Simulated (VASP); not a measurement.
# XPS shifts in Cr2Ru3

Which atoms of Cr2Ru3 bind their core electrons more tightly, and does the hole change the order?

Main program and level: VASP 6.6.1; PBEsol, spin-polarised from a ferromagnetic start; plane waves and PAW (Cr_pv, Ru_pv), in the first sound run; inputs show where later runs differ.

### Step 1. The structure

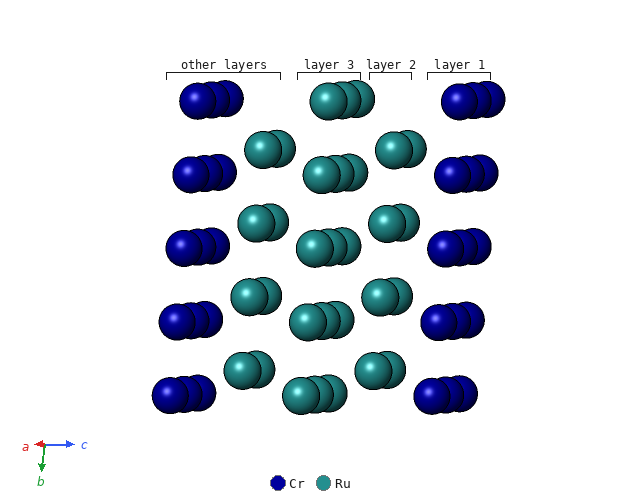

Start, viewed from the side, with the c axis across the page; chromium blue, ruthenium teal. 1×2×1 cells are drawn. Some periodic images of atoms are drawn too.

The cell holds 20 atoms: 8 Cr and 12 Ru. Cell: a = 5.440 Å, b = 5.440 Å, c = 22.560 Å, α = 90.0°, β = 90.0°, γ = 60.0°. It derives from Ru. Overlayer: added Cr, how one layer, both faces. Regions: layer 1, 4 atoms (4 Cr); layer 2, 4 atoms (4 Ru); layer 3, 4 atoms (4 Ru); other layers, 8 atoms (4 Ru and 4 Cr). Vacuum lies along c.

### Step 2. Relaxation

The free atoms are relaxed first inside the given cell, which is kept (ISIF = 0), since local probes depend on the positions.

Input file INCAR:

```
SYSTEM = Cr2Ru3
PREC = Normal
ENCUT = 330
EDIFF = 1E-05
NELM = 100
ISMEAR = 0
SIGMA = 0.1
LREAL = Auto
ALGO = Fast
GGA = PS
NBANDS = 194
ISPIN = 2
MAGMOM = 3 3 3 3 3 3 3 3 1 1 1 1 1 1 1 1 1 1 1 1
LASPH = .TRUE.
LMAXMIX = 4
LORBIT = 11
LWAVE = .FALSE.
LCHARG = .FALSE.
KPAR = 2
NCORE = 4
IBRION = 2
NSW = 50
ISIF = 0
EDIFFG = -0.05
```

Input file POSCAR:

```
Cr2Ru3
1.0
    5.4400000000      0.0000000000      0.0000000000
    2.7200000000      4.7111781966      0.0000000000
    0.0000000000      0.0000000000     22.5600000000
Cr Ru
8 12
Selective dynamics
Direct
    0.0000000000      0.0000000000      0.6897163120  T T T
    0.5000000000      0.0000000000      0.6897163120  T T T
    0.0000000000      0.5000000000      0.6897163120  T T T
    0.5000000000      0.5000000000      0.6897163120  T T T
    0.0000000000      0.0000000000      0.3102836880  T T T
    0.5000000000      0.0000000000      0.3102836880  T T T
    0.0000000000      0.5000000000      0.3102836880  T T T
    0.5000000000      0.5000000000      0.3102836880  T T T
    0.8333333330      0.3333333330      0.5948581560  T T T
    0.3333333330      0.3333333330      0.5948581560  T T T
    0.8333333330      0.8333333330      0.5948581560  T T T
    0.3333333330      0.8333333330      0.5948581560  T T T
    0.0000000000      0.0000000000      0.5000000000  F F F
    0.5000000000      0.0000000000      0.5000000000  F F F
    0.0000000000      0.5000000000      0.5000000000  F F F
    0.5000000000      0.5000000000      0.5000000000  F F F
    0.8333333330      0.3333333330      0.4051418440  T T T
    0.3333333330      0.3333333330      0.4051418440  T T T
    0.8333333330      0.8333333330      0.4051418440  T T T
    0.3333333330      0.8333333330      0.4051418440  T T T
```

Input file KPOINTS:

```
Automatic mesh
0
Gamma
4 4 1
0 0 0
```

Potentials, in the order of the species: Cr_pv and Ru_pv (PBE family, release 64).

On the command line:

```
$ mpirun -np 8 vasp_std
```

The program printed:

```text
[banner, memory and clock lines left out]
running    8 mpi-ranks, on    1 nodes
 distrk:  each k-point on    4 cores,    2 groups
 distr:  one band on    4 cores,    1 groups

 POSCAR found type information on POSCAR CrRu
 POSCAR found :  2 types and      20 ions
|                                                                             |
|               ----> ADVICE to this user running VASP <----                  |
|                                                                             |
|     You enforced a specific xc type in the INCAR file but a different       |
|     [... a line on the potential file left out ...]
|     I HOPE YOU KNOW WHAT YOU ARE DOING!                                     |
|                                                                             |

 LDA part: xc-table for (Slater+PW92), standard interpolation
 POSCAR, INCAR and KPOINTS ok, starting setup
 FFT: planning ... GRIDC
 FFT: planning ... GRID_SOFT
 FFT: planning ... GRID
 WAVECAR not read
 entering main loop
       N       E                     dE             d eps       ncg     rms          rms(c)
DAV:   1     0.255902458347E+04    0.25590E+04   -0.13151E+05  3736   0.101E+03
DAV:   2    -0.103765609856E+03   -0.26628E+04   -0.25312E+04  3312   0.376E+02
DAV:   3    -0.209068669475E+03   -0.10530E+03   -0.10026E+03  3372   0.863E+01
DAV:   4    -0.211285967800E+03   -0.22173E+01   -0.22120E+01  3600   0.112E+01
DAV:   5    -0.211395247286E+03   -0.10928E+00   -0.10924E+00  4448   0.192E+00    0.641E+01
RMM:   6    -0.438551373291E+03   -0.22716E+03   -0.38224E+02  3114   0.445E+01    0.144E+02
RMM:   7    -0.184762692965E+03    0.25379E+03   -0.73331E+01  3113   0.205E+01    0.426E+01
RMM:   8    -0.186672774475E+03   -0.19101E+01   -0.16422E+01  3113   0.952E+00    0.342E+01
RMM:   9    -0.178978926747E+03    0.76938E+01   -0.12769E+01  3113   0.753E+00    0.163E+01
RMM:  10    -0.182782132711E+03   -0.38032E+01   -0.40493E+00  3115   0.448E+00    0.125E+01
RMM:  11    -0.181725093786E+03    0.10570E+01   -0.93311E-01  3112   0.229E+00    0.103E+01
RMM:  12    -0.185226483980E+03   -0.35014E+01   -0.12753E+00  3180   0.171E+00    0.672E+00
RMM:  13    -0.186769440974E+03   -0.15430E+01   -0.73960E+00  3529   0.297E+00    0.681E+00
RMM:  14    -0.186737234995E+03    0.32206E-01   -0.43057E-01  3149   0.898E-01    0.633E+00
RMM:  15    -0.186797964238E+03   -0.60729E-01   -0.64229E-02  3118   0.483E-01    0.592E+00
RMM:  16    -0.187512440515E+03   -0.71448E+00   -0.45937E-01  3550   0.118E+00    0.377E+00
RMM:  17    -0.187845398653E+03   -0.33296E+00   -0.61821E-02  3137   0.489E-01    0.332E+00
RMM:  18    -0.187926264578E+03   -0.80866E-01   -0.15267E-02  3113   0.275E-01    0.291E+00
RMM:  19    -0.188078065801E+03   -0.15180E+00   -0.13702E-02  3156   0.177E-01    0.233E+00
RMM:  20    -0.188610638360E+03   -0.53257E+00   -0.48159E-02  3474   0.359E-01    0.176E+00
RMM:  21    -0.188530068510E+03    0.80570E-01   -0.16615E-02  3391   0.246E-01    0.107E+00
RMM:  22    -0.188423753901E+03    0.10631E+00   -0.31155E-03  3328   0.115E-01    0.897E-01
RMM:  23    -0.188330709429E+03    0.93044E-01   -0.23977E-03  3411   0.103E-01    0.699E-01
RMM:  24    -0.188335337110E+03   -0.46277E-02   -0.23168E-03  3368   0.103E-01    0.537E-01
RMM:  25    -0.188447516083E+03   -0.11218E+00   -0.25804E-03  3395   0.873E-02    0.419E-01
RMM:  26    -0.188652073770E+03   -0.20456E+00   -0.78008E-03  3781   0.133E-01    0.269E-01
RMM:  27    -0.188741590633E+03   -0.89517E-01   -0.41975E-03  3557   0.942E-02    0.213E-01
RMM:  28    -0.188755695084E+03   -0.14104E-01   -0.11325E-03  3368   0.628E-02    0.152E-01
RMM:  29    -0.188759686843E+03   -0.39918E-02   -0.72105E-04  3301   0.507E-02    0.104E-01
RMM:  30    -0.188761577893E+03   -0.18910E-02   -0.62290E-04  3262   0.469E-02    0.833E-02
RMM:  31    -0.188762361145E+03   -0.78325E-03   -0.30797E-04  3151   0.341E-02    0.742E-02
RMM:  32    -0.188762640784E+03   -0.27964E-03   -0.16875E-04  3067   0.236E-02    0.738E-02
RMM:  33    -0.188762641058E+03   -0.27368E-06   -0.47563E-05  2575   0.107E-02
   1 F= -.18876264E+03 E0= -.18868159E+03  d E =-.188763E+03  mag=    17.4153
 curvature:   0.00 expect dE= 0.000E+00 dE for cont linesearch  0.000E+00
 trial: gam= 0.00000 g(F)=  0.358E+00 g(S)=  0.000E+00 ort = 0.000E+00 (trialstep = 0.100E+01)
 search vector abs. value=  0.358E+00
 bond charge predicted
       N       E                     dE             d eps       ncg     rms          rms(c)
DAV:   1    -0.187547895537E+03    0.12147E+01   -0.96777E+01  4284   0.730E+01    0.407E+00
RMM:   2    -0.189414340407E+03   -0.18664E+01   -0.13276E+01  3132   0.108E+01    0.878E+00
RMM:   3    -0.189252405875E+03    0.16193E+00   -0.24741E+00  3164   0.399E+00    0.631E+00
RMM:   4    -0.188885777786E+03    0.36663E+00   -0.40329E-01  3263   0.164E+00    0.152E+00
RMM:   5    -0.188823841759E+03    0.61936E-01   -0.10462E-01  3283   0.730E-01    0.168E+00
RMM:   6    -0.188760865784E+03    0.62976E-01   -0.31150E-02  3288   0.370E-01    0.126E+00
RMM:   7    -0.188585221629E+03    0.17564E+00   -0.37539E-02  3363   0.325E-01    0.107E+00
RMM:   8    -0.188420861936E+03    0.16436E+00   -0.34830E-02  3465   0.260E-01    0.106E+00
RMM:   9    -0.188576310017E+03   -0.15545E+00   -0.32221E-02  3397   0.225E-01    0.941E-01
RMM:  10    -0.188879708570E+03   -0.30340E+00   -0.17161E-01  3863   0.452E-01    0.881E-01
RMM:  11    -0.188920443612E+03   -0.40735E-01   -0.98656E-03  3318   0.127E-01    0.902E-01
RMM:  12    -0.188900933428E+03    0.19510E-01   -0.36121E-03  3123   0.864E-02    0.892E-01
RMM:  13    -0.188862779903E+03    0.38154E-01   -0.93267E-03  3597   0.125E-01    0.905E-01
RMM:  14    -0.188783448996E+03    0.79331E-01   -0.16613E-02  4089   0.194E-01    0.948E-01
RMM:  15    -0.188847296545E+03   -0.63848E-01   -0.84915E-03  3570   0.150E-01    0.955E-01
RMM:  16    -0.188959454557E+03   -0.11216E+00   -0.16426E-01  4945   0.611E-01    0.137E+00
RMM:  17    -0.188993058868E+03   -0.33604E-01   -0.10846E-01  4969   0.739E-01    0.102E+00
RMM:  18    -0.189058094718E+03   -0.65036E-01   -0.17333E-01  5226   0.869E-01    0.226E+00
RMM:  19    -0.189060561747E+03   -0.24670E-02   -0.15268E-02  4248   0.246E-01    0.193E+00
RMM:  20    -0.189076615641E+03   -0.16054E-01   -0.29739E-03  3740   0.123E-01    0.213E+00
RMM:  21    -0.189066813004E+03    0.98026E-02   -0.84198E-02  4948   0.560E-01    0.131E+00
RMM:  22    -0.188986283011E+03    0.80530E-01   -0.16493E-01  5209   0.817E-01    0.180E+00
RMM:  23    -0.188882261812E+03    0.10402E+00   -0.39473E-02  4913   0.407E-01    0.291E+00
RMM:  24    -0.188994750721E+03   -0.11249E+00   -0.29316E-02  4601   0.348E-01    0.172E+00
RMM:  25    -0.189036502146E+03   -0.41751E-01   -0.98956E-03  4257   0.194E-01    0.122E+00
RMM:  26    -0.189059972263E+03   -0.23470E-01   -0.10316E-02  4320   0.195E-01    0.100E+00
RMM:  27    -0.189073995969E+03   -0.14024E-01   -0.50283E-03  4147   0.146E-01    0.101E+00
RMM:  28    -0.189084237316E+03   -0.10241E-01   -0.29025E-03  3992   0.112E-01    0.106E+00
RMM:  29    -0.189086380014E+03   -0.21427E-02   -0.28961E-04  3166   0.334E-02    0.107E+00
RMM:  30    -0.189079908655E+03    0.64714E-02   -0.13334E-03  3513   0.762E-02    0.102E+00
[...]
RMM:  89    -0.189141413054E+03   -0.23492E-02   -0.81108E-05  2775   0.187E-02    0.148E+00
RMM:  90    -0.189142635860E+03   -0.12228E-02   -0.31502E-05  2289   0.115E-02    0.150E+00
RMM:  91    -0.189143346529E+03   -0.71067E-03   -0.11609E-05  2016   0.618E-03    0.151E+00
RMM:  92    -0.189135385852E+03    0.79607E-02   -0.58416E-04  3430   0.512E-02    0.142E+00
RMM:  93    -0.189132458594E+03    0.29273E-02   -0.91188E-05  2815   0.198E-02    0.139E+00
RMM:  94    -0.189124268087E+03    0.81905E-02   -0.69603E-04  3584   0.541E-02    0.131E+00
RMM:  95    -0.189118385644E+03    0.58824E-02   -0.37836E-04  3392   0.393E-02    0.127E+00
RMM:  96    -0.189108075608E+03    0.10310E-01   -0.13357E-03  4076   0.746E-02    0.119E+00
RMM:  97    -0.189104341441E+03    0.37342E-02   -0.20476E-04  3202   0.280E-02    0.118E+00
RMM:  98    -0.189092611104E+03    0.11730E-01   -0.23561E-03  4470   0.102E-01    0.111E+00
RMM:  99    -0.189070938056E+03    0.21673E-01   -0.86617E-03  4911   0.197E-01    0.108E+00
RMM: 100    -0.189062927322E+03    0.80107E-02   -0.15660E-03  4419   0.808E-02
|                                                                             |
|           W    W    AA    RRRRR   N    N  II  N    N   GGGG   !!!           |
|           W    W   A  A   R    R  NN   N  II  NN   N  G    G  !!!           |
|           W    W  A    A  R    R  N N  N  II  N N  N  G       !!!           |
|           W WW W  AAAAAA  RRRRR   N  N N  II  N  N N  G  GGG   !            |
|           WW  WW  A    A  R   R   N   NN  II  N   NN  G    G                |
|           W    W  A    A  R    R  N    N  II  N    N   GGGG   !!!           |
|                                                                             |
|     The electronic self-consistency was not achieved in the given           |
|     number of steps (NELM). The forces and other quantities evaluated       |
|     might not be reliable so examine the results carefully. If you find     |
|     spurious results, we suggest increasing NELM, if you were close to      |
|     convergence or switching to a different ALGO or adjusting the           |
|     density mixing parameters otherwise.                                    |
|                                                                             |

   2 F= -.18906293E+03 E0= -.18897750E+03  d E =-.300286E+00  mag=    17.6962
[...]
|     The electronic self-consistency was not achieved in the given           |
[... from here on, the cycles between the ionic steps are left out ...]
   3 F= -.18925130E+03 E0= -.18915520E+03  d E =-.488658E+00  mag=    13.2215
   4 F= -.19031506E+03 E0= -.19026598E+03  d E =-.155242E+01  mag=     0.0284
   5 F= -.19033362E+03 E0= -.19028440E+03  d E =-.157097E+01  mag=     0.0179
   6 F= -.19041211E+03 E0= -.19036260E+03  d E =-.784892E-01  mag=     0.0082
   7 F= -.19047877E+03 E0= -.19042676E+03  d E =-.145157E+00  mag=     0.0040
   8 F= -.19041828E+03 E0= -.19035191E+03  d E =-.846631E-01  mag=     0.0009
   9 F= -.19048831E+03 E0= -.19043371E+03  d E =-.154694E+00  mag=     0.0005
  10 F= -.19051358E+03 E0= -.19046368E+03  d E =-.252743E-01  mag=     0.0003
 trial-energy change:   -0.025274  1 .order   -0.022151   -0.067724    0.023421
 step:   1.1926(harm=  1.1383)  dis= 0.02225  next Energy=  -190.516144 (dE=-0.278E-01)
 bond charge predicted
       N       E                     dE             d eps       ncg     rms          rms(c)
DAV:   1    -0.190493599267E+03    0.19985E-01   -0.22774E+00  3704   0.874E+00    0.476E-01
RMM:   2    -0.190541749265E+03   -0.48150E-01   -0.21635E-01  3118   0.165E+00    0.174E+00
RMM:   3    -0.190515966445E+03    0.25783E-01   -0.41560E-02  3129   0.613E-01    0.288E-01
RMM:   4    -0.190516495046E+03   -0.52860E-03   -0.86867E-03  3367   0.227E-01    0.196E-01
RMM:   5    -0.190516365294E+03    0.12975E-03   -0.11454E-03  3195   0.892E-02    0.158E-01
RMM:   6    -0.190516253852E+03    0.11144E-03   -0.35031E-04  3150   0.530E-02    0.771E-02
RMM:   7    -0.190516232472E+03    0.21379E-04   -0.14943E-04  3214   0.350E-02    0.161E-02
RMM:   8    -0.190516237256E+03   -0.47836E-05   -0.49328E-05  2487   0.158E-02
  11 F= -.19051624E+03 E0= -.19046549E+03  d E =-.279272E-01  mag=     0.0002
 curvature:  -0.79 expect dE=-0.304E-03 dE for cont linesearch -0.191E-05
 trial: gam= 0.06548 g(F)=  0.383E-03 g(S)=  0.000E+00 ort =-0.389E-03 (trialstep = 0.146E+01)
 search vector abs. value=  0.601E-03
 reached required accuracy - stopping structural energy minimisation
```

It took 19 min on 8 MPI ranks of AMD EPYC 7R43, shared host; peak memory 1.6 GiB.

Lines that name or quote the potential files are left out of all logs, and their timing lines are given in words.

(Continued in part 2 of 5.)

[Lines on the potential files, build, host, timing and source positions are cut from VASP's logs without a mark.]

[Logs are printed without paths, hosts, clocks, repeated set-up lines and the standing remarks that a program may print on its own settings, such as how far it seeks lower states.]

[Hosts, paths, dates, database ids (printed as entryN), source tags and the programs' standing remarks are cut or masked in the printed files.]
